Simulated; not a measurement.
# BeMo3: one candidate structure

Aim: relax BeMo3 from this start, Ni3Sn (D0_19) type (P6_3/mmc, No. 194), and see where it ends.

Computed with an electronic-structure code (DFT PBE, scalar-relativistic, plane waves, PAW, unless a step's input says otherwise).

1 further run of the same task is left out (it didn't finish).

### Step 1. The system as given

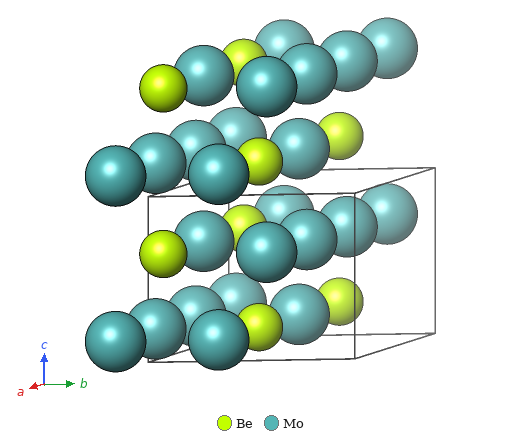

The starting structure, seen slightly off an axis (beryllium green, molybdenum teal). 2×1×2 cells are drawn.

As a file:

```
CELL_PARAMETERS angstrom
5.49495 0.00000 0.00000
-2.74748 4.75877 0.00000
0.00000 0.00000 4.41055
ATOMIC_POSITIONS crystal
Be 0.33333 0.66667 0.25000
Be 0.66667 0.33333 0.75000
Mo 0.83300 0.66600 0.25000
Mo 0.16700 0.83300 0.75000
Mo 0.33400 0.16700 0.25000
Mo 0.16700 0.33400 0.75000
Mo 0.83300 0.16700 0.25000
Mo 0.66600 0.83300 0.75000
```

### Step 2. Quick check of gap, pressure and forces

input.yaml reads:

```yaml
crystal:
  lattice:
    - [5.494952343, 0.0, 0.0]
    - [-2.7474761715, 4.7587683216, 0.0]
    - [0.0, 0.0, 4.4105470842]
  atoms:
    - { symbol: Be, position: [0.3333333333, 0.6666666667, 0.25] }
    - { symbol: Be, position: [0.6666666667, 0.3333333333, 0.75] }
    - { symbol: Mo, position: [0.833, 0.666, 0.25] }
    - { symbol: Mo, position: [0.167, 0.833, 0.75] }
    - { symbol: Mo, position: [0.334, 0.167, 0.25] }
    - { symbol: Mo, position: [0.167, 0.334, 0.75] }
    - { symbol: Mo, position: [0.833, 0.167, 0.25] }
    - { symbol: Mo, position: [0.666, 0.833, 0.75] }
basis:
  ecutwfc: 420
kpoints:
  mp_grid: { grid: [6, 6, 4] }
hamiltonian:
  xc: pbe
scf:
  occupations: { method: gaussian, width: 0.1 }
  lower_state_search: "off"
output:
  forces: true
  stress: true
  eigenvalues: true
```

Started as:

```bash
> dft run input.yaml --threads 1 --pin off --max-ram 2560MiB --backend cpu --events-out ev --progress --plain --runs-dir out
```

The program printed (excerpt; [...] marks lines left out):

```text
Warning: RAYON_NUM_THREADS=1 ignored (pool sized by the plan → 1); use --threads N
[...]
Pseudopotentials: kind: paw
Pseudopotential: Be, paw, valence charge 2, recommended cutoff 420 eV (normal), Be.paw
Pseudopotential: Mo, paw, valence charge 14, recommended cutoff 420 eV (normal), Mo.paw
Functional definition: PBE
[...]
Crystal: 8 atoms, lattice volume = 115.332 Å³
Basis set: ecut = 420 eV, 2277 PW (Γ), exchange–correlation on 80×80×60 points (8 copies of the dense FFT grid, shifted against one another)
Bands: 53, of which v1, the nominal top of the filled ones, is band 44 counted from 1 (43 counted from 0)
Symmetry: 24 space group operations
Space group: P63/mmc (ITA 194), of the structure as read, at distance tolerance 4.9e-5 Å
[...]
Entropy (-TS):   -0.038710 eV (-4.839 meV/atom)
Fermi energy:    17.747115 eV
[...]
--- Forces (eV/Å), atoms counted from 1 ---
  atom   1  Be     0.00000000    -0.00000000     0.00000000
  atom   2  Be    -0.00000000     0.00000000     0.00000000
  atom   3  Mo    -0.00000000     0.66072461     0.00000000
  atom   4  Mo    -0.57220430     0.33036231     0.00000000
  atom   5  Mo    -0.57220430    -0.33036231     0.00000000
  atom   6  Mo     0.00000000    -0.66072461     0.00000000
  atom   7  Mo     0.57220430    -0.33036231     0.00000000
  atom   8  Mo     0.57220430     0.33036231     0.00000000
[...]
--- Stress (GPa, compression-positive) ---
       -4.432023       0.000000       0.000000
        0.000000      -4.432023       0.000000
        0.000000       0.000000       3.106671
  P = ⅓ Tr σ = -1.9191 GPa (-19.191 kbar)
--- Band table (eV; the first three rows and the last of 21) ---
[...]
```

Run time: 3 s. Hardware: 1 thread of Intel Xeon 6975P-C (Granite Rapids), shared host; peak memory 0.46 GiB.

Read-out: pressure -1.9 GPa, largest force 0.66 eV/Å, gap on this mesh none (metal). With stress or forces this large, a rough relaxation on a coarse mesh goes ahead of the careful one.

(Continued in part 2 of 3.)
